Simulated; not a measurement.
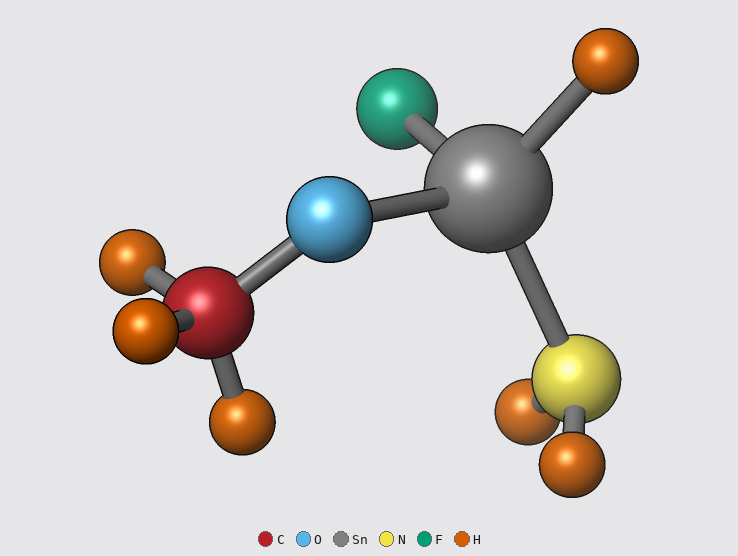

Starting geometry of the run.

Input:

```yaml
crystal:
  periodic: [false, false, false]
  atoms:
    - {symbol: C, position_ang: [-1.083937, -0.668735, -1.272317]}
    - {symbol: O, position_ang: [-0.874122, -1.051141, 0.067397]}
    - {symbol: Sn, position_ang: [0.112888, 0.097237, 1.297405]}
    - {symbol: N, position_ang: [1.909667, 0.644898, 0.595708]}
    - {symbol: F, position_ang: [-0.815337, 1.778433, 1.357845]}
    - {symbol: H, position_ang: [-1.814692, 0.143843, -1.354519]}
    - {symbol: H, position_ang: [-1.472444, -1.534325, -1.815428]}
    - {symbol: H, position_ang: [-0.159285, -0.347544, -1.770665]}
    - {symbol: H, position_ang: [0.051850, -0.638438, 2.816000]}
    - {symbol: H, position_ang: [2.335771, -0.025042, -0.031465]}
    - {symbol: H, position_ang: [1.875042, 1.543614, 0.130639]}
basis:
  gaussian: {orbitals: def2-SVP}
hamiltonian: {xc: {name: BLYP}}
md: {timestep: 2 fs, n_steps: 50, ensemble: nvt_nose_hoover, temperature: 1000, initial_velocities: maxwell_boltzmann, seed: 753}
```

Command:

```sh
dft run in.yaml --threads 4 --pin off --events-out ev --progress --plain --max-ram 10444MiB
```

What the program printed (its end):

```
mean field -13210.72851260 eV, -485.4853182846 hartree, gradient 1.8e-5 eV, S^2 0.000000; 1 other end points of the search recorded, 0 dependent functions left out
the calculation of the forces begins
reference -13210.72887733 eV, -485.4853316882 hartree; 29, 29 occupied and 83, 83 virtual orbitals, 1260 factors
md step    50: t =   100.00 fs  T =   741.3 K  F+E_penalty+E_count = -13210.72851260 eV  E_kin = 0.862357 eV  conserved = -13210.18239175 eV  (30 SCF iters)
Total energy: -13210.72887733 eV, -485.4853316882 hartree
Atom 0 at    -1.325760    -0.855899    -1.457598 Å, force     2.057877    -1.284244     0.128840 eV/Å
Atom 1 at    -0.791139    -1.078235    -0.142621 Å, force     0.711625     0.228413     0.596219 eV/Å
Atom 2 at     0.132973     0.145744     1.339308 Å, force    -0.243441    -2.321873    -0.308511 eV/Å
Atom 3 at     2.038088     0.632701     0.639685 Å, force    -0.142061    -0.636601    -0.242043 eV/Å
Atom 4 at    -0.904976     1.725056     1.360138 Å, force    -1.097545     1.718103     0.046228 eV/Å
Atom 5 at    -1.899331     0.001567    -1.512240 Å, force    -2.249003     2.331666     0.159201 eV/Å
Atom 6 at    -1.916752    -1.754754    -1.704156 Å, force    -0.184795    -0.079612    -0.155114 eV/Å
Atom 7 at    -0.628799    -0.642757    -2.343352 Å, force     0.331792    -0.647203     0.839279 eV/Å
Atom 8 at     0.065374    -0.533768     3.062327 Å, force     0.002565     0.262372    -1.215671 eV/Å
Atom 9 at     1.898267     0.516663    -0.384104 Å, force    -0.017498     0.509798    -0.159542 eV/Å
Atom 10 at     2.401398    -0.321666     0.808049 Å, force     0.830485    -0.080818     0.311113 eV/Å
Dipole moment:     0.272158    -0.354191    -0.073934 e Å
```

The calculation finished and met its thresholds.

The run behind this (11 atoms in its input) took 30 s on 4 threads of Intel Xeon 6975P-C. The host was shared, and the program was a development build.
